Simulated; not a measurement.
## A ladder of settings on AlN(11-20)/C(110) interface (80 atoms)

One fixed geometry of AlN(11-20)/C(110) interface (80 atoms) is solved on a ladder of settings. A setting counts as converged where the r.m.s. difference of forces stays under 1 % of the r.m.s. force.

Main program and level: unnamed code; Kohn-Sham DFT, PBE, PAW (set soft_2), plane waves.

### Step 1. The structure

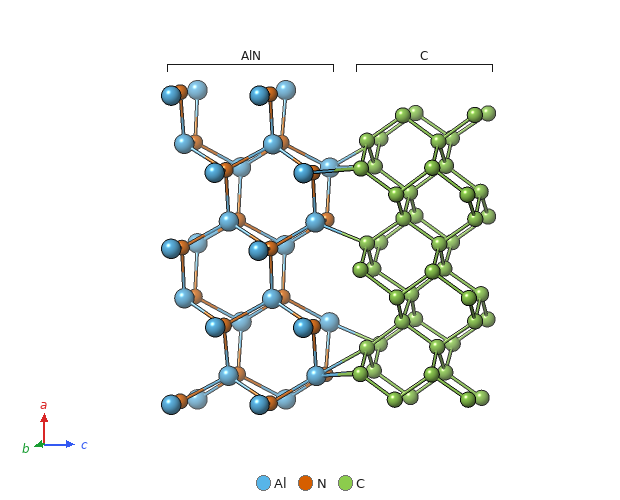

The starting structure, seen from the side, with the c axis across the page (aluminium blue, nitrogen orange, carbon green). Some periodic images of atoms are drawn too.

The cell holds 80 atoms: 16 Al, 16 N and 48 C. Its edges and angles: a = 10.741 Å, b = 5.013 Å, c = 22.270 Å, α = 90.0°, β = 90.0°, γ = 90.0°. It derives from AlN and C. Wurtzite AlN(11-20), 4 repeat layers, 2 surface cells, strained -0.37 and +0.63 %; diamond-structure C(110), 4 layers, 6 cells, +0.37 and -0.62 %; outer planes 1.82 Å apart, 12 Å of vacuum above; not relaxed, displaced by a Gaussian of 0.02 Å. Regions: AlN, 32 atoms (16 Al and 16 N); C, 48 atoms (48 C). Vacuum lies along c.

Coordinates:

```xyz
80
Lattice="10.7406 0.0000 0.0000 0.0000 5.0132 0.0000 0.0000 0.0000 22.2705" Properties=species:S:1:pos:R:3
Al    5.4057    0.0042    6.0039
N     3.5803    0.5675    6.0162
Al    3.5931    2.5039    6.0050
N     5.3744    3.0919    6.0277
Al    2.6887    0.0105    7.5613
N     0.8967    0.6228    7.5506
Al    0.9102    2.4932    7.5635
N     2.6787    3.1043    7.5129
Al    5.3613    0.0240    9.0917
N     3.5902    0.6078    9.1273
Al    3.5943    2.4798    9.0979
N     5.3680    3.1301    9.1596
Al    2.6938    0.0234   10.6693
N     0.9119    0.6018   10.6420
Al    0.9280    2.4806   10.6622
N     2.6566    3.0878   10.6607
Al   10.7266    5.0092    6.0028
N     8.9384    0.5921    6.0317
Al    8.9573    2.4957    5.9979
N     0.0323    3.0882    5.9665
Al    8.0592    0.0224    7.5432
N     6.2473    0.5962    7.5495
Al    6.2712    2.4764    7.5697
N     8.0852    3.1046    7.5764
Al    0.0085    0.0154    9.1271
N     8.9516    0.5872    9.0824
Al    8.9645    2.4961    9.1296
N    10.7279    3.0739    9.1329
Al    8.0668    0.0037   10.6798
N     6.2764    0.5914   10.6796
Al    6.2620    2.4996   10.6299
N     8.0111    3.0713   10.6433
C     4.6224    1.3652   12.4632
C     1.9623    0.1700   12.4688
C     2.8378    0.1480   13.7157
C     3.7446    1.3644   13.8010
C     4.6454    1.4305   14.9836
C     1.9867    0.1556   15.0444
C     2.8440    0.1567   16.2690
C     3.7628    1.4139   16.2753
C     4.6790    3.8980   12.4782
C     1.9240    2.6486   12.4795
C     2.8402    2.6208   13.7182
C     3.7317    3.9222   13.7714
C     4.6345    3.9185   15.0308
C     1.9708    2.6437   14.9589
C     2.8661    2.5850   16.2851
C     3.7232    3.9056   16.3091
C     1.0806    1.3837   12.4862
C     9.0941    0.1448   12.4851
C     9.9931    0.1689   13.7349
C     0.1765    1.4224   13.7906
C     1.0409    1.4158   15.0141
C     9.1279    0.1613   15.0119
C     9.9985    0.1630   16.2935
C     0.1634    1.3920   16.2913
C     1.0586    3.8990   12.4746
C     9.1182    2.6575   12.4802
C    10.0038    2.6539   13.7496
C     0.1765    3.9130   13.6955
C     1.0591    3.8862   14.9927
C     9.1082    2.6413   14.9996
C    10.0391    2.6587   16.2889
C     0.1941    3.8833   16.2766
C     8.1794    1.3926   12.5211
C     5.4947    0.1270   12.4770
C     6.4255    0.1298   13.7280
C     7.2801    1.3818   13.7643
C     8.2162    1.3955   15.0359
C     5.5162    0.1415   15.0170
C     6.4162    0.1455   16.2900
C     7.3203    1.4085   16.2612
C     8.1993    3.9074   12.4973
C     5.5482    2.6402   12.4755
C     6.4246    2.6368   13.7616
C     7.3047    3.8869   13.7389
C     8.2420    3.8893   15.0121
C     5.5432    2.6038   15.0239
C     6.4263    2.6591   16.3038
C     7.3136    3.8754   16.2503
```

Limits known from the start: The cell is under 6 Å thick along one periodic direction, so every atom has periodic images of itself close by, which move with it. The host structure and its lattice constant were typed by rule, without a check against the phase diagram. The main run has no spin polarisation, so any moments at edges, vacancies or dangling bonds can't form in it.

### Step 2. Plane-wave single point

The first run fixes the reference, at a cutoff of 420 eV.

Contents of input.yaml:

```yaml
crystal:
  lattice:
    - [10.7406, 0.0, 0.0]
    - [0.0, 5.0132, 0.0]
    - [0.0, 0.0, 22.27049]
  atoms:
    - { symbol: Al, position: [0.5033, 0.00084, 0.26959] }
    - { symbol: "N", position: [0.33334, 0.11321, 0.27014] }
    - { symbol: Al, position: [0.33453, 0.49947, 0.26964] }
    - { symbol: "N", position: [0.50038, 0.61675, 0.27066] }
    [... 70 atom lines left out ...]
    - { symbol: C, position: [0.59816, 0.52598, 0.61793] }
    - { symbol: C, position: [0.6801, 0.77534, 0.61691] }
    - { symbol: C, position: [0.76737, 0.77582, 0.67408] }
    - { symbol: C, position: [0.5161, 0.51939, 0.67461] }
    - { symbol: C, position: [0.59832, 0.53041, 0.73208] }
    - { symbol: C, position: [0.68093, 0.77304, 0.72968] }
kpoints:
  mp_grid: { grid: [1, 3, 1] }
hamiltonian:
  xc: pbe
scf:
  occupations: { method: gaussian, width: 0.025 }
output:
  forces: true
  populations: true
  dos:
    method: { smearing: { sigma: 0.08 } }
    de: 0.1
    projected:
      site_lists:
        Al: [Al]
        C: [32, 33, 34, 35, 36, 37, 38, 39, 40, 41, 42, 43, 44, 45, 46, 47, 48, 49, 50, 51, 52, 53, 54, 55, 56, 57, 58, 59, 60, 61, 62, 63, 64, 65, 66, 67, 68, 69, 70, 71, 72, 73, 74, 75, 76, 77, 78, 79]
        "N": ["N"]
        AlN: [0, 1, 2, 3, 4, 5, 6, 7, 8, 9, 10, 11, 12, 13, 14, 15, 16, 17, 18, 19, 20, 21, 22, 23, 24, 25, 26, 27, 28, 29, 30, 31]
  eigenvalues: true
  write_density: true
  write_potential: true
  volumetric_format: npy
  elf: true
```

Started as:

```bash
$ dft run input.yaml --threads 4 --pin off --max-ram 8192MiB --backend cpu --events-out ev --progress --plain --runs-dir out
```

Numbers of over 12 decimals in the logs are rounded to 6 here.

Output:

```text
Engine: dft, aarch64-unknown-linux-gnu
Pseudopotentials: kind: paw
Pseudopotential: Al, paw, valence charge 3, recommended cutoff 420 eV (normal), Al.paw
Pseudopotential: N, paw, valence charge 5, recommended cutoff 420 eV (normal), N.paw
Pseudopotential: C, paw, valence charge 4, recommended cutoff 420 eV (normal), C.paw
[... 5 lines on functional and potentials left out ...]
Crystal: 80 atoms, lattice volume = 1199.150 Å³
Basis set: ecut = 420 eV, 23489 PW (Γ), exchange–correlation on 144×72×300 points (8 copies of the dense FFT grid, shifted against one another)
Bands: 240, of which v1, the nominal top of the filled ones, is band 160 counted from 1 (159 counted from 0)
Symmetry: 1 space group operations
Space group: P1 (ITA 1), of the structure as read, at distance tolerance 1.1e-4 Å
k-points: 2 of 3 (time reversal used)
[... 7 lines on functional and potentials left out ...]
Initial density: superposition of atomic densities (neutral atoms: chi_scale 0, normalization atom), corrected by the library's trained network
Initial wavefunctions: pseudopotential atomic-orbital guess
Functional: x = pbe(κ = 0.804, μ = 0.219515), c = pbe(β = 0.066725)
SCF iter   1: F=—  HF=-26768.921728 eV  |F-HF|=—  |Δ(HF+E_count)|=         —  Δρ=1.96e-2  dr2=3.80e1  ethr=1.77e-3  ⟨swp⟩=8.0  Hψ=2541  notcnv=0  defer=127
preconditioner: auto → LDOS  [insulator: Δε(μ)=0.103 eV  Ē_g=13.375 eV  σ=0.025 eV  W_gap=0.50  n_scr=214 (ndim 8)  ℏωp=19.2 eV  f_vac=0.396  D(μ)=30.09/eV (n_scr^D=194)  ε∞_Penn≈3.1  β→1.0]
SCF iter   2: F=—  HF=-26767.690067 eV  |F-HF|=—  |Δ(HF+E_count)|=    1.23e0  Δρ=1.21e-2  dr2=5.10e0  ethr=1.77e-3  ⟨swp⟩=2.0  Hψ=582  notcnv=0  defer=142
SCF iter   3: F=—  HF=-26767.528807 eV  |F-HF|=—  |Δ(HF+E_count)|=   1.61e-1  Δρ=7.48e-3  dr2=2.09e0  ethr=1.59e-3  ⟨swp⟩=2.5  Hψ=521  notcnv=0  defer=142
SCF iter   4: F=—  HF=-26767.430355 eV  |F-HF|=—  |Δ(HF+E_count)|=   9.85e-2  Δρ=4.14e-3  dr2=4.51e-1  ethr=6.53e-4  ⟨swp⟩=2.0  Hψ=619  notcnv=0  defer=142
SCF iter   5: F=—  HF=-26767.381956 eV  |F-HF|=—  |Δ(HF+E_count)|=   4.84e-2  Δρ=1.44e-3  dr2=5.50e-2  ethr=1.41e-4  ⟨swp⟩=2.0  Hψ=704  notcnv=0  defer=142
SCF iter   6: F=—  HF=-26767.380187 eV  |F-HF|=—  |Δ(HF+E_count)|=   1.77e-3  Δρ=7.71e-4  dr2=1.33e-2  ethr=1.72e-5  ⟨swp⟩=2.5  Hψ=612  notcnv=0  defer=142
SCF iter   7: F=—  HF=-26767.379763 eV  |F-HF|=—  |Δ(HF+E_count)|=   4.24e-4  Δρ=3.62e-4  dr2=2.86e-3  ethr=4.16e-6  ⟨swp⟩=3.0  Hψ=620  notcnv=0  defer=142
SCF iter   8: F=—  HF=-26767.379745 eV  |F-HF|=—  |Δ(HF+E_count)|=   1.71e-5  Δρ=2.34e-4  dr2=1.04e-3  ethr=8.94e-7  ⟨swp⟩=2.0  Hψ=615  notcnv=0  defer=142
SCF iter   9: F=—  HF=-26767.379791 eV  |F-HF|=—  |Δ(HF+E_count)|=   4.51e-5  Δρ=1.41e-4  dr2=3.51e-4  ethr=3.25e-7  ⟨swp⟩=2.0  Hψ=590  notcnv=0  defer=142
SCF iter  10: F=—  HF=-26767.379775 eV  |F-HF|=—  |Δ(HF+E_count)|=   1.54e-5  Δρ=7.74e-5  dr2=1.03e-4  ethr=1.10e-7  ⟨swp⟩=2.0  Hψ=596  notcnv=0  defer=142
SCF iter  11: F=—  HF=-26767.379803 eV  |F-HF|=—  |Δ(HF+E_count)|=   2.75e-5  Δρ=4.07e-5  dr2=2.76e-5  ethr=3.23e-8  ⟨swp⟩=2.5  Hψ=628  notcnv=0  defer=142
SCF iter  12: F=—  HF=-26767.378582 eV  |F-HF|=—  |Δ(HF+E_count)|=   1.22e-3  Δρ=2.44e-5  dr2=9.31e-6  ethr=8.63e-9  ⟨swp⟩=2.5  Hψ=763  notcnv=0  defer=142
SCF iter  13: F=—  HF=-26767.378586 eV  |F-HF|=—  |Δ(HF+E_count)|=   3.61e-6  Δρ=1.38e-5  dr2=3.16e-6  ethr=2.91e-9  ⟨swp⟩=3.0  Hψ=636  notcnv=0  defer=142
SCF iter  14: F=—  HF=-26767.378587 eV  |F-HF|=—  |Δ(HF+E_count)|=   1.55e-6  Δρ=8.26e-6  dr2=1.18e-6  ethr=9.86e-10  ⟨swp⟩=2.0  Hψ=589  notcnv=0  defer=142
SCF iter  15: F=—  HF=-26767.378589 eV  |F-HF|=—  |Δ(HF+E_count)|=   1.02e-6  Δρ=4.41e-6  dr2=3.13e-7  ethr=3.68e-10  ⟨swp⟩=2.5  Hψ=599  notcnv=0  defer=142
SCF iter  16: F=—  HF=-26767.378589 eV  |F-HF|=—  |Δ(HF+E_count)|=   3.87e-7  Δρ=2.53e-6  dr2=1.06e-7  ethr=3.13e-11  ⟨swp⟩=36.0  Hψ=6089  notcnv=0
SCF iter  17: F=-26767.378589 eV  HF=-26767.378589 eV  |F-HF|=4.10e-9  |Δ(HF+E_count)|=   8.62e-8  Δρ=1.29e-6  dr2=3.00e-8  ethr=3.13e-11  ⟨swp⟩=12.0  Hψ=3378  notcnv=0
SCF 1 converged in 17 iterations: F = -26767.378589 eV  dr2 = 3.00e-8
  greatest PAW one-centre occupation: 0.803 electrons in one spin orbital (limit 2), on the N atom at site 13 (counted from 0), in its partial waves of l = 0
WARN: The output density's exchange-correlation potential varies sharply where the density is thin. Do not read a vacuum level from v_tot or v_xc, or from such a field of the output density. On a cell that repeats whose density bears no net charge and no dipole along the vacuum's axis use v_es (v_loc + v_h of the components); [...]
SCF converged after 17 iterations
Free energy (F): -26767.378589 eV
Harris-Foulkes:  -26767.378589 eV  (|F-HF|=4.10e-9)
Internal energy: -26767.372402 eV  (E = F + TS)
E sigma→0 (E₀):  -26767.375495 eV
Entropy (-TS):   -0.006187 eV (-0.077 meV/atom)
Fermi energy:    3.120892 eV
--- Per-component energies (eV) ---
  E_band       = -1482.772581
  E_kinetic    = 6809.401601
  E_local      = -159796.247121  (includes V_loc(G=0)·N_el)
  E_nonlocal   = 2168.374740
  E_hartree    = 77278.779182
  E_xc         = -3908.094796
  E_vxc        = -4550.204679  (∫ρ·V_xc dr)
  E_paw        = -14268.246514  (= ΣΔE_a)
  E_vpaw       = -671.639068  (= ΣTr[D̂ρ^β])
  E_aug_tail   = 0.001899  (compensation charges beyond the density's cutoff)
  E_ewald      = 64948.658606
  E_smearing   = -0.006187  (= −TS)
  E_closure    = -0.000000  (closes the sum)
  Σ components = -26767.378589   (vs F -26767.378589, Δ=0.00e0)
--- Forces (eV/Å), atoms counted from 1 ---
  atom   1  Al    -2.26479180    -1.38859947     0.97305083
  atom   2  N      0.79540416     1.35065129    -0.71572046
  atom   3  Al     1.54183331    -1.39002578     0.96296112
  atom   4  N     -0.15319430     1.06826358    -0.58868508
  atom   5  Al     0.13035454    -0.13281808    -0.87674533
  atom   6  N      0.37480209    -0.56058443    -0.17097509
  atom   7  Al    -0.82416797     0.58958605    -0.83757124
  atom   8  N     -0.01658691     0.22614072     0.69657522
  atom   9  Al     0.10040654    -0.87941016     0.93135399
  atom  10  N     -0.20018993    -0.43280639     0.12270973
  atom  11  Al     0.04466107     0.26690300     0.52812220
  atom  12  N     -0.32050707    -0.35736061    -0.93203892
  atom  13  Al     0.65680648    -0.82400170     0.19072284
  atom  14  N     -0.78594336     2.34645524    -2.07667111
[...]
atom  79  C      4.06706258    -0.60453626    -1.85394221
  atom  80  C     -4.06287174     0.89779657    -1.01431622
  max |Σ_I F_I| component: 1.18e-4 eV/Å
--- Band table (eV) ---
  k-point 0: bands = ["-17.7368", "-16.8381", "-16.6627", "-15.2227", [... 224 levels ...], "10.9814", "11.0286", "11.0815", "11.1557", "11.1984", "11.2507", "11.3236", "11.3542", "11.4396", "11.5450", "11.5687", "11.5841"]
  k-point 1: bands = ["-17.2313", "-16.3567", "-16.1668", "-15.6769", [... 224 levels ...], "11.1394", "11.1892", "11.2148", "11.2552", "11.3177", "11.3736", "11.4467", "11.4803", "11.5171", "11.5512", "11.6418", "11.6917"]
--- Löwdin populations: 80 sites ---
  site symbol       q [e]
     0     Al      1.8679
     1      N      5.9913
     2     Al      1.8645
[...]
79      C      3.9907
  spilling = 0.007232 (of n_electrons = 320.000000)
```

Run time: 48 s. Hardware: 4 threads of Arm Neoverse V2, shared host; peak memory 2.5 GiB.

The column dr2 measures how far the density is from self-consistency, as an energy; F and HF (Harris–Foulkes) agree once it is small.

The program notes that the exchange-correlation potential is rough where the density is thin.

Numbers from this run:

- free energy: -26767.3786 eV
- free energy per atom: -334.5922 eV/atom
- SCF cycles: 17
- r.m.s. force component: 1.575 eV/Å
- longest force: 5.074 eV/Å
- Fermi energy: 3.121 eV
- levels partly filled by over 2 per cent: 3
- spilling of the projection: 0.007232

The r.m.s. force component of 1.6 eV/Å sets the scale for the differences below.

### Step 3. Cutoff 350 eV

The basis is cut, and this run measures the price in accuracy. It goes from 420 to 350 eV.

input.yaml, as its differences from that of step 2:

```diff
@@ -17,3 +17,3 @@
   dos:
-    method: { smearing: { sigma: 0.08 } }
+    method: { smearing: { sigma: 0.15 } }
     de: 0.1
@@ -26,5 +26,3 @@
   eigenvalues: true
-  write_density: true
-  write_potential: true
-  volumetric_format: npy
-  elf: true
+basis:
+  ecutwfc: "350 eV"
```

Output:

```text
Warning: basis.ecutwfc = 350 eV is below the records' recommended 420 eV, and the density's cutoff is lower with it unless basis.ecutrho_ratio is high enough to keep the records' density cutoff: compare with a run at a higher cutoff
[...]
Crystal: 80 atoms, lattice volume = 1199.150 Å³
Basis set: ecut = 350 eV, 17857 PW (Γ), exchange–correlation on 144×64×288 points (8 copies of the dense FFT grid, shifted against one another)
Bands: 240, of which v1, the nominal top of the filled ones, is band 160 counted from 1 (159 counted from 0)
Symmetry: 1 space group operations
[...]
k-points: 2 of 3 (time reversal used)
[...]
SCF iter   1: F=—  HF=-26766.586903 eV  |F-HF|=—  |Δ(HF+E_count)|=         —  Δρ=1.98e-2  dr2=3.80e1  ethr=1.77e-3  ⟨swp⟩=8.0  Hψ=2528  notcnv=0  defer=127
[...]
SCF iter  15: F=—  HF=-26765.064118 eV  |F-HF|=—  |Δ(HF+E_count)|=   1.74e-6  Δρ=4.25e-6  dr2=3.00e-7  ethr=4.86e-10  ⟨swp⟩=2.5  Hψ=607  notcnv=0  defer=142
SCF iter  16: F=-26765.064119 eV  HF=-26765.064119 eV  |F-HF|=3.21e-8  |Δ(HF+E_count)|=   2.31e-7  Δρ=2.33e-6  dr2=8.51e-8  ethr=3.13e-11  ⟨swp⟩=30.5  Hψ=4378  notcnv=0
SCF 1 converged in 16 iterations: F = -26765.064119 eV  dr2 = 8.51e-8
[...]
SCF converged after 16 iterations
Free energy (F): -26765.064119 eV
[...]
Internal energy: -26765.058002 eV  (E = F + TS)
E sigma→0 (E₀):  -26765.061060 eV
Entropy (-TS):   -0.006116 eV (-0.076 meV/atom)
Fermi energy:    3.121846 eV
[...]
Σ components = -26765.064119   (vs F -26765.064119, Δ=0.00e0)
--- Forces (eV/Å), atoms counted from 1 ---
  atom   1  Al    -2.26771128    -1.38911080     0.97794898
  atom   2  N      0.80003696     1.35270017    -0.70077239
  atom   3  Al     1.54398929    -1.38928780     0.96792328
  atom   4  N     -0.15689949     1.06757658    -0.57287638
[...]
atom  80  C     -4.06980221     0.90978608    -1.02743328
  max |Σ_I F_I| component: 8.36e-5 eV/Å
--- Band table (eV) ---
[...]
--- Löwdin populations: 80 sites ---
  site symbol       q [e]
     0     Al      1.8659
     1      N      5.9943
     2     Al      1.8624
[...]
79      C      3.9907
  spilling = 0.007196 (of n_electrons = 320.000000)
```

Elapsed: 32 s, on 4 threads; peak memory 2 GiB.

The program notes that the cutoff lies under the one recommended for these potentials.

Forces differ from the reference by 9.9 meV/Å r.m.s., 0.63 % of their size, within a tolerance of 1 %; the energy by +29 meV/atom.

### Step 4. K-mesh 2×4×1

Large cells are often run on few k-points; this run checks whether the reference had enough.

input.yaml, as its differences from that of step 3:

```diff
@@ -8,3 +8,3 @@
 kpoints:
-  mp_grid: { grid: [1, 3, 1] }
+  mp_grid: { grid: [2, 4, 1] }
 hamiltonian:
@@ -17,3 +17,3 @@
   dos:
-    method: { smearing: { sigma: 0.15 } }
+    method: { smearing: { sigma: 0.1 } }
     de: 0.1
@@ -26,3 +26 @@
   eigenvalues: true
-basis:
-  ecutwfc: "350 eV"
```

Output:

```text
[...]
Crystal: 80 atoms, lattice volume = 1199.150 Å³
Basis set: ecut = 420 eV, 23489 PW (Γ), exchange–correlation on 144×72×300 points (8 copies of the dense FFT grid, shifted against one another)
Bands: 240, of which v1, the nominal top of the filled ones, is band 160 counted from 1 (159 counted from 0)
Symmetry: 1 space group operations
[...]
k-points: 6 of 8 (time reversal used)
[...]
SCF iter   1: F=—  HF=-26769.081912 eV  |F-HF|=—  |Δ(HF+E_count)|=         —  Δρ=2.15e-2  dr2=4.96e1  ethr=1.77e-3  ⟨swp⟩=7.8  Hψ=7420  notcnv=0  defer=376
[...]
SCF iter  21: F=—  HF=-26767.437931 eV  |F-HF|=—  |Δ(HF+E_count)|=   5.34e-8  Δρ=2.63e-6  dr2=1.31e-7  ethr=8.25e-11  ⟨swp⟩=2.3  Hψ=1761  notcnv=0  defer=430
SCF iter  22: F=-26767.437931 eV  HF=-26767.437931 eV  |F-HF|=1.53e-8  |Δ(HF+E_count)|=   8.10e-9  Δρ=1.91e-6  dr2=7.03e-8  ethr=3.13e-11  ⟨swp⟩=29.8  Hψ=13381  notcnv=0
SCF 1 converged in 22 iterations: F = -26767.437931 eV  dr2 = 7.03e-8
[...]
SCF converged after 22 iterations
Free energy (F): -26767.437931 eV
[...]
Internal energy: -26767.428421 eV  (E = F + TS)
E sigma→0 (E₀):  -26767.433176 eV
Entropy (-TS):   -0.009510 eV (-0.119 meV/atom)
Fermi energy:    3.152187 eV
[...]
Σ components = -26767.437931   (vs F -26767.437931, Δ=0.00e0)
--- Forces (eV/Å), atoms counted from 1 ---
  atom   1  Al    -2.25422748    -1.38759906     0.95733872
  atom   2  N      0.78864945     1.34848256    -0.71272818
  atom   3  Al     1.52851297    -1.39081374     0.95055127
  atom   4  N     -0.14435233     1.06456797    -0.57853933
[...]
atom  80  C     -4.09676403     0.74083309    -0.98240431
  max |Σ_I F_I| component: 1.52e-4 eV/Å
--- Band table (eV; the first three rows and the last of 6) ---
[...]
--- Löwdin populations: 80 sites ---
  site symbol       q [e]
     0     Al      1.8692
     1      N      5.9903
     2     Al      1.8657
[...]
79      C      3.9825
  spilling = 0.007239 (of n_electrons = 320.000000)
```

It took 2 min on 4 threads; peak memory 4.4 GiB; 7.8 min of CPU time.

Forces differ from the reference by 79 meV/Å r.m.s., 5.0 % of their size, far over a tolerance of 1 %; the energy by -0.74 meV/atom. It took 2 min and 22 cycles; the reference's time can't be set against it, since the two runs asked for unlike analyses. This is the tighter run, so the reference isn't converged in this setting (nor is this run shown to be).

(Part 1 of 3 ends here.)

[Logs are printed without paths, hosts, clocks, repeated set-up lines and the standing remarks that a program may print on its own settings, such as how far it seeks lower states.]

[Hosts, paths, dates, database ids (printed as entryN), source tags and the programs' standing remarks are cut or masked in the printed files.]
